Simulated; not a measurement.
**Run report: LiSi16, nudged elastic band (part 1 of 3)**

LiSi16 (defect cell, 17 atoms in the cell), computed with DFT PBE, scalar-relativistic, plane waves, PAW, PAW set soft_1, spin-polarised.

It belongs to a series of runs on one base structure; here: band between the two ends.

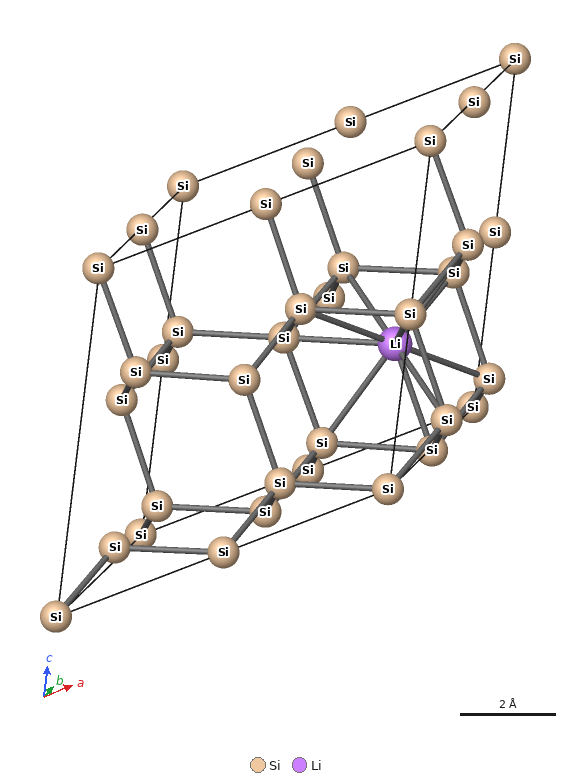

Figure 1. The structure as given in the input (ball-and-stick view of the cell of the calculation, seen slightly off an axis; bonded neighbours outside the cell are drawn too). An atom can appear more than once, as a periodic image. Near neighbours in the periodic cell (some may lie outside the picture): Si has 4 Si at 2.30 to 2.35 Å; Si has 1 Li at 2.40 to 2.73 Å and 4 Si at 2.30 to 2.38 Å; Li has 10 Si at 2.40 to 2.73 Å.

### Input file
```yaml
crystal:
  lattice:
    - [0.0, 5.43, 5.43]
    - [5.43, 0.0, 5.43]
    - [5.43, 5.43, 0.0]
  atoms:
    - { symbol: Si, position: [-0.00424876, 0.00162445, 0.00128335] }
    - { symbol: Si, position: [0.12574668, 0.12392535, 0.12353453] }
    - { symbol: Si, position: [0.00178646, -0.00758823, 0.50286181] }
    - { symbol: Si, position: [0.12574466, 0.12392664, 0.62672501] }
    - { symbol: Si, position: [0.0018433, 0.50325425, -0.00799273] }
    - { symbol: Si, position: [0.12575286, 0.62711767, 0.12353085] }
    - { symbol: Si, position: [0.00183081, 0.5032643, 0.50282716] }
    - { symbol: Si, position: [0.12398772, 0.62558925, 0.62517585] }
    - { symbol: Si, position: [0.50028981, 0.00166982, 0.00126214] }
    - { symbol: Si, position: [0.62415734, 0.1255168, 0.12512912] }
    - { symbol: Si, position: [0.50029753, 0.00166293, 0.49671177] }
    - { symbol: Si, position: [0.62246145, 0.12395146, 0.62676034] }
    - { symbol: Si, position: [0.50026337, 0.49709443, 0.00128487] }
    - { symbol: Si, position: [0.62247721, 0.6271349, 0.12357195] }
    - { symbol: Si, position: [0.49080192, 0.50327507, 0.50293334] }
    - { symbol: Si, position: [0.62247413, 0.62713701, 0.62675169] }
    - { symbol: Li, position: [0.87386141, 0.37558201, 0.37524786] }
magnetization:
  spin_polarized: true
basis:
  ecutwfc: 420.0
kpoints:
  mp_grid: { grid: [2, 2, 2] }
hamiltonian:
  xc: pbe
  pseudopotentials: { kind: paw, paw: { folder: soft_1 } }
scf:
  occupations: { method: gaussian, width: 0.02 }
  lower_state_search: "off"
neb:
  images: 3
  f_tol: 0.05
  initial_path: idpp
  max_iterations: 64
  spring: 10.0
  final_atoms:
    - { symbol: Si, position: [0.00029439, 0.00018789, -0.00053039] }
    - { symbol: Si, position: [0.12250078, 0.12242501, 0.12185817] }
    - { symbol: Si, position: [-0.00139601, -0.00146698, 0.50118313] }
    - { symbol: Si, position: [0.12254732, 0.12246329, 0.63263983] }
    - { symbol: Si, position: [-0.00141659, 0.50176673, -0.00199827] }
    - { symbol: Si, position: [0.12248152, 0.63335701, 0.12185403] }
    - { symbol: Si, position: [-0.00140112, 0.5017921, 0.50117648] }
    - { symbol: Si, position: [0.12860924, 0.62399852, 0.62348568] }
    - { symbol: Si, position: [0.50185024, -0.0014906, -0.00200142] }
    - { symbol: Si, position: [0.6334648, 0.12239243, 0.12184865] }
    - { symbol: Si, position: [0.50187657, -0.00147602, 0.50117085] }
    - { symbol: Si, position: [0.62407045, 0.12854111, 0.62348018] }
    - { symbol: Si, position: [0.50184216, 0.50175232, -0.00200503] }
    - { symbol: Si, position: [0.62406914, 0.62399196, 0.12805217] }
    - { symbol: Si, position: [0.50019387, 0.50012686, 0.49964296] }
    - { symbol: Si, position: [0.62407488, 0.62400467, 0.62347111] }
    - { symbol: Li, position: [1.25033267, 0.25020578, 0.24941779] }
  order_check: true
```

Command:
```bash
dft run input.yaml --threads 2 --pin off --max-ram 5120MiB --backend cpu --events-out ev --progress --plain --runs-dir out
```

### The program's output
```
Warning: neb: disabling space-group detection — the band's intermediate images generally break the endpoint symmetry, so no spatial operation reduces the k-mesh or symmetrises the density, except that a semilocal band can use its path's symmetry ahead of convergence; time reversal is kept, so that k and −k are solved as one point where they differ and the mesh holds both, and exact exchange and, on two spinor components, a DFT+U term hold to it where the run has them: on two components no moment then forms, and a state that bears one, which a typed moment (crystal.atoms[].spin; refused beside efield: under a hybrid functional) reaches, can lie lower, under hf by electronvolts; crystal.symmetry.detect: false (a key that needs symmetry detection or time reversal refuses this as the deck is read) with time_reversal: false beside it drops time reversal too
Engine: dft, aarch64-unknown-linux-gnu
Pseudopotentials: kind: paw
Pseudopotential: Si, paw, valence charge 4, recommended cutoff 420 eV (normal), [file]
Pseudopotential: Li, paw, valence charge 3, recommended cutoff 420 eV (normal), [file]
Functional definition: PBE
  parameter kappa = 0.804
  parameter beta = 0.06672455060314922
  exchange = pbe_x(kappa = kappa, mu = beta*pi^2/3)
  correlation = pbe_c(beta = beta)
parallel-image band execution: 2 concurrent image workers
NEB image 0
Crystal: 17 atoms, lattice volume = 320.206 Å³
Basis set: ecut = 420 eV, 6231 PW (Γ), exchange–correlation on 108×108×108 points (8 copies of the dense FFT grid, shifted against one another)
Bands: 51, of which v1, the nominal top of the filled ones, is band 34 counted from 1 (33 counted from 0)
Symmetry: 1 space group operations
k-points: 8
Non-local potential: Si, projectors of the file, l = 0: 2, l = 1: 2, l = 2: 1
Non-local potential: Li, projectors of the file, l = 0: 3, l = 1: 2, l = 2: 1
PAW form: soft (Blöchl's): semilocal exchange-correlation on the pseudo side does not see the compensation charge
PAW one-centre angular grid: Si, 110 points (default); XC on 64 Gauss nodes
PAW one-centre angular grid: Li, 110 points (default); XC on 96 Gauss nodes
Initial density: superposition of atomic densities (chi_scale 0.1, normalization cell, long waves kept (reshape's long-wave potential 0.03 eV rms))
Initial wavefunctions: pseudopotential atomic-orbital guess
Functional: x = pbe(κ = 0.804, μ = 0.2195149727645171), c = pbe(β = 0.06672455060314922)
SCF iter   1: F=—  HF=-10378.067954 eV  |F-HF|=—  |Δ(HF+E_count)|=         —  Δρ=2.38e-2 (↑2.38e-2 ↓2.38e-2)  dr2=9.13e0  dr2_m=0.00e0  M=0.000 μB ∫|m|=0.000 μB  β_m=0.30  ethr=3.10e-3  ⟨swp⟩=10.8  Hψ=2495  notcnv=0  defer=4
preconditioner: auto → Resta (q_TF=auto, 2.102 Å⁻¹)  ε∞=5.2  [insulator: Δε(μ)=0.174 eV  Ē_g=8.150 eV  σ=0.020 eV  W_gap=1.00  n_scr=58 (ndim 8)  ℏωp=16.7 eV  f_vac=0.000  D(μ)=0.00/eV (n_scr^D=0)  ε∞_Penn≈5.2]
spin=Collinear: Resta preconditioning applied to the charge; magnetization (m = ρ↑ − ρ↓) channel mixes plain (no charge-response kernel on spin).
SCF iter   2: F=—  HF=-10376.889818 eV  |F-HF|=—  |Δ(HF+E_count)|=    1.18e0  Δρ=1.77e-2 (↑1.77e-2 ↓1.77e-2)  dr2=4.71e0  dr2_m=0.00e0  M=0.000 μB ∫|m|=0.000 μB  β_m=0.65  ethr=3.10e-3  ⟨swp⟩=2.4  Hψ=523  notcnv=0  defer=49
SCF iter   3: F=—  HF=-10375.802092 eV  |F-HF|=—  |Δ(HF+E_count)|=    1.09e0  Δρ=1.88e-3 (↑1.88e-3 ↓1.88e-3)  dr2=7.33e-2  dr2_m=0.00e0  M=0.000 μB ∫|m|=0.000 μB  β_m=0.77  ethr=3.10e-3  ⟨swp⟩=3.1  Hψ=682  notcnv=0  defer=49
SCF iter   4: F=—  HF=-10375.813347 eV  |F-HF|=—  |Δ(HF+E_count)|=   1.13e-2  Δρ=5.80e-4 (↑5.80e-4 ↓5.80e-4)  dr2=6.59e-3  dr2_m=0.00e0  M=0.000 μB ∫|m|=0.000 μB  β_m=0.88  ethr=1.09e-4  ⟨swp⟩=3.5  Hψ=803  notcnv=0  defer=78
SCF iter   5: F=—  HF=-10375.818926 eV  |F-HF|=—  |Δ(HF+E_count)|=   5.58e-3  Δρ=1.83e-4 (↑1.83e-4 ↓1.83e-4)  dr2=4.36e-4  dr2_m=0.00e0  M=0.000 μB ∫|m|=0.000 μB  β_m=0.94  ethr=9.84e-6  ⟨swp⟩=2.5  Hψ=638  notcnv=0  defer=78
SCF iter   6: F=—  HF=-10375.819676 eV  |F-HF|=—  |Δ(HF+E_count)|=   7.50e-4  Δρ=2.27e-5 (↑2.27e-5 ↓2.27e-5)  dr2=7.85e-6  dr2_m=0.00e0  M=0.000 μB ∫|m|=0.000 μB  β_m=0.94  ethr=6.51e-7  ⟨swp⟩=2.0  Hψ=591  notcnv=0  defer=78
SCF iter   7: F=—  HF=-10375.819673 eV  |F-HF|=—  |Δ(HF+E_count)|=   2.70e-6  Δρ=5.25e-6 (↑5.25e-6 ↓5.25e-6)  dr2=6.56e-7  dr2_m=0.00e0  M=0.000 μB ∫|m|=0.000 μB  β_m=0.97  ethr=1.17e-8  ⟨swp⟩=2.0  Hψ=591  notcnv=0  defer=78
SCF iter   8: F=—  HF=-10375.819674 eV  |F-HF|=—  |Δ(HF+E_count)|=   7.58e-7  Δρ=1.83e-6 (↑1.83e-6 ↓1.83e-6)  dr2=1.04e-7  dr2_m=0.00e0  M=0.000 μB ∫|m|=0.000 μB  β_m=0.99  ethr=1.49e-10  ⟨swp⟩=4.0  Hψ=1234  notcnv=0
SCF iter   9: F=-10375.819674 eV  HF=-10375.819674 eV  |F-HF|=2.15e-9  |Δ(HF+E_count)|=   6.27e-8  Δρ=6.26e-7 (↑6.26e-7 ↓6.26e-7)  dr2=1.21e-8  dr2_m=0.00e0  M=0.000 μB ∫|m|=0.000 μB  ethr=1.49e-10  ⟨swp⟩=4.0  Hψ=1108  notcnv=0
SCF 1 converged in 9 iterations: F = -10375.819674 eV  dr2 = 1.21e-8
  greatest PAW one-centre occupation: 1.000 electrons in one spin orbital (limit 2), on the Li atom at site 16 (counted from 0), in its partial waves of l = 0
NSCF: frozen V_eff on 8 k-points
NEB image 4
SCF iter   1: F=—  HF=-10378.067969 eV  |F-HF|=—  |Δ(HF+E_count)|=         —  Δρ=2.38e-2 (↑2.38e-2 ↓2.38e-2)  dr2=9.13e0  dr2_m=0.00e0  M=0.000 μB ∫|m|=0.000 μB  β_m=0.30  ethr=3.10e-3  ⟨swp⟩=11.0  Hψ=2537  notcnv=0  defer=3
spin=Collinear: Resta preconditioning applied to the charge; magnetization (m = ρ↑ − ρ↓) channel mixes plain (no charge-response kernel on spin).
SCF iter   2: F=—  HF=-10376.889709 eV  |F-HF|=—  |Δ(HF+E_count)|=    1.18e0  Δρ=1.77e-2 (↑1.77e-2 ↓1.77e-2)  dr2=4.71e0  dr2_m=0.00e0  M=0.000 μB ∫|m|=0.000 μB  β_m=0.65  ethr=3.10e-3  ⟨swp⟩=2.4  Hψ=522  notcnv=0  defer=48
SCF iter   3: F=—  HF=-10375.802112 eV  |F-HF|=—  |Δ(HF+E_count)|=    1.09e0  Δρ=1.89e-3 (↑1.89e-3 ↓1.89e-3)  dr2=7.33e-2  dr2_m=0.00e0  M=0.000 μB ∫|m|=0.000 μB  β_m=0.77  ethr=3.10e-3  ⟨swp⟩=3.1  Hψ=682  notcnv=0  defer=48
SCF iter   4: F=—  HF=-10375.813335 eV  |F-HF|=—  |Δ(HF+E_count)|=   1.12e-2  Δρ=5.82e-4 (↑5.82e-4 ↓5.82e-4)  dr2=6.59e-3  dr2_m=0.00e0  M=0.000 μB ∫|m|=0.000 μB  β_m=0.88  ethr=1.09e-4  ⟨swp⟩=3.5  Hψ=805  notcnv=0  defer=78
SCF iter   5: F=—  HF=-10375.818967 eV  |F-HF|=—  |Δ(HF+E_count)|=   5.63e-3  Δρ=1.82e-4 (↑1.82e-4 ↓1.82e-4)  dr2=4.33e-4  dr2_m=0.00e0  M=0.000 μB ∫|m|=0.000 μB  β_m=0.94  ethr=9.83e-6  ⟨swp⟩=2.5  Hψ=638  notcnv=0  defer=78
SCF iter   6: F=—  HF=-10375.819714 eV  |F-HF|=—  |Δ(HF+E_count)|=   7.47e-4  Δρ=2.19e-5 (↑2.19e-5 ↓2.19e-5)  dr2=6.84e-6  dr2_m=0.00e0  M=0.000 μB ∫|m|=0.000 μB  β_m=0.95  ethr=6.47e-7  ⟨swp⟩=2.0  Hψ=589  notcnv=0  defer=78
SCF iter   7: F=—  HF=-10375.819680 eV  |F-HF|=—  |Δ(HF+E_count)|=   3.38e-5  Δρ=4.82e-6 (↑4.82e-6 ↓4.82e-6)  dr2=5.16e-7  dr2_m=0.00e0  M=0.000 μB ∫|m|=0.000 μB  β_m=0.97  ethr=1.02e-8  ⟨swp⟩=2.0  Hψ=591  notcnv=0  defer=78
SCF iter   8: F=-10375.819681 eV  HF=-10375.819681 eV  |F-HF|=3.82e-8  |Δ(HF+E_count)|=   7.24e-7  Δρ=1.49e-6 (↑1.49e-6 ↓1.49e-6)  dr2=5.68e-8  dr2_m=0.00e0  M=0.000 μB ∫|m|=0.000 μB  ethr=1.49e-10  ⟨swp⟩=4.4  Hψ=1239  notcnv=0
SCF 2 converged in 8 iterations: F = -10375.819681 eV  dr2 = 5.68e-8
NSCF: frozen V_eff on 8 k-points
NEB end point (image 0): max|allowed force component| = 2.359e-2 eV/Å (the criterion of neb.relax_end_points is 1.000e-2)
NEB end point (image 4): max|allowed force component| = 2.304e-2 eV/Å (the criterion of neb.relax_end_points is 1.000e-2)
NEB image 1
SCF iter   1: F=—  HF=-10377.650221 eV  |F-HF|=—  |Δ(HF+E_count)|=         —  Δρ=2.40e-2 (↑2.40e-2 ↓2.40e-2)  dr2=8.76e0  dr2_m=0.00e0  M=0.000 μB ∫|m|=0.000 μB  β_m=0.30  ethr=3.10e-3  ⟨swp⟩=10.2  Hψ=2486  notcnv=0  defer=10
preconditioner: auto → Kerker (q_TF=auto, 2.102 Å⁻¹)  [metal: Δε(μ)=0.006 eV  Ē_g=8.141 eV  σ=0.020 eV  W_gap=0.17  n_scr=58 (ndim 8)  ℏωp=16.7 eV  f_vac=0.000  D(μ)=17.93/eV (n_scr^D=168)]
spin=Collinear: Kerker preconditioning applied to the charge; magnetization (m = ρ↑ − ρ↓) channel mixes plain (no charge-response kernel on spin).
SCF iter   2: F=—  HF=-10376.715031 eV  |F-HF|=—  |Δ(HF+E_count)|=   9.35e-1  Δρ=1.85e-2 (↑1.85e-2 ↓1.85e-2)  dr2=5.40e0  dr2_m=0.00e0  M=0.000 μB ∫|m|=0.000 μB  β_m=0.65  ethr=3.10e-3  ⟨swp⟩=1.2  Hψ=474  notcnv=0  defer=27
SCF iter   3: F=—  HF=-10375.349493 eV  |F-HF|=—  |Δ(HF+E_count)|=    1.37e0  Δρ=2.27e-3 (↑2.27e-3 ↓2.27e-3)  dr2=8.58e-2  dr2_m=0.00e0  M=0.000 μB ∫|m|=0.000 μB  β_m=0.82  ethr=3.10e-3  ⟨swp⟩=3.0  Hψ=690  notcnv=0  defer=27
[...]
NEB image 2
preconditioner: auto → Resta (q_TF=auto, 2.102 Å⁻¹)  ε∞=5.2  [insulator: Δε(μ)=0.182 eV  Ē_g=8.137 eV  σ=0.020 eV  W_gap=0.51  n_scr=58 (ndim 8)  ℏωp=16.7 eV  f_vac=0.000  D(μ)=17.18/eV (n_scr^D=168)  ε∞_Penn≈5.2]
spin=Collinear: Resta preconditioning applied to the charge; magnetization (m = ρ↑ − ρ↓) channel mixes plain (no charge-response kernel on spin).
preconditioner: auto → Kerker (q_TF=auto, 2.102 Å⁻¹)  [metal: Δε(μ)=0.001 eV  Ē_g=8.108 eV  σ=0.020 eV  W_gap=0.03  n_scr=58 (ndim 8)  ℏωp=16.7 eV  f_vac=0.000  D(μ)=14.09/eV (n_scr^D=112)]
spin=Collinear: Kerker preconditioning applied to the charge; magnetization (m = ρ↑ − ρ↓) channel mixes plain (no charge-response kernel on spin).
NEB image 3
preconditioner: auto → Resta (q_TF=auto, 2.102 Å⁻¹)  ε∞=5.2  [insulator: Δε(μ)=0.136 eV  Ē_g=8.148 eV  σ=0.020 eV  W_gap=0.52  n_scr=58 (ndim 8)  ℏωp=16.7 eV  f_vac=0.000  D(μ)=17.33/eV (n_scr^D=168)  ε∞_Penn≈5.2]
spin=Collinear: Resta preconditioning applied to the charge; magnetization (m = ρ↑ − ρ↓) channel mixes plain (no charge-response kernel on spin).
preconditioner: auto → Kerker (q_TF=auto, 2.102 Å⁻¹)  [metal: Δε(μ)=0.002 eV  Ē_g=8.118 eV  σ=0.020 eV  W_gap=0.06  n_scr=58 (ndim 8)  ℏωp=16.7 eV  f_vac=0.000  D(μ)=14.06/eV (n_scr^D=112)]
spin=Collinear: Kerker preconditioning applied to the charge; magnetization (m = ρ↑ − ρ↓) channel mixes plain (no charge-response kernel on spin).
NEB iter   1: max|band force component| = 1.463e0 eV/Å  barrier→ = 0.8456 eV  barrier← = 0.8456 eV  Δτ_max = 0.1081 Å  (44 SCF iters)
  M     (μB):  +0.0000  +0.0000  +0.0000  +0.0000  +0.0000
  M_abs (μB):   0.0000   0.0000   0.0000   0.0000   0.0000
NEB image 1
Initial density: handed on by an earlier stage of this run
Initial wavefunctions: those handed on with the density
preconditioner: auto → Kerker (q_TF=auto, 2.102 Å⁻¹)  [metal: Δε(μ)=0.007 eV  Ē_g=8.029 eV  σ=0.020 eV  W_gap=0.20  n_scr=58 (ndim 8)  ℏωp=16.7 eV  f_vac=0.000  D(μ)=13.67/eV (n_scr^D=112)]
spin=Collinear: Kerker preconditioning applied to the charge; magnetization (m = ρ↑ − ρ↓) channel mixes plain (no charge-response kernel on spin).
```

Timing: the PBE path search behind this (17 atoms in its input) needed 4.8 min (wall time) on 2 threads of Arm Neoverse N1, with a peak memory of 1.3 GiB. The host was shared, so the time is rough. The program was a development build.
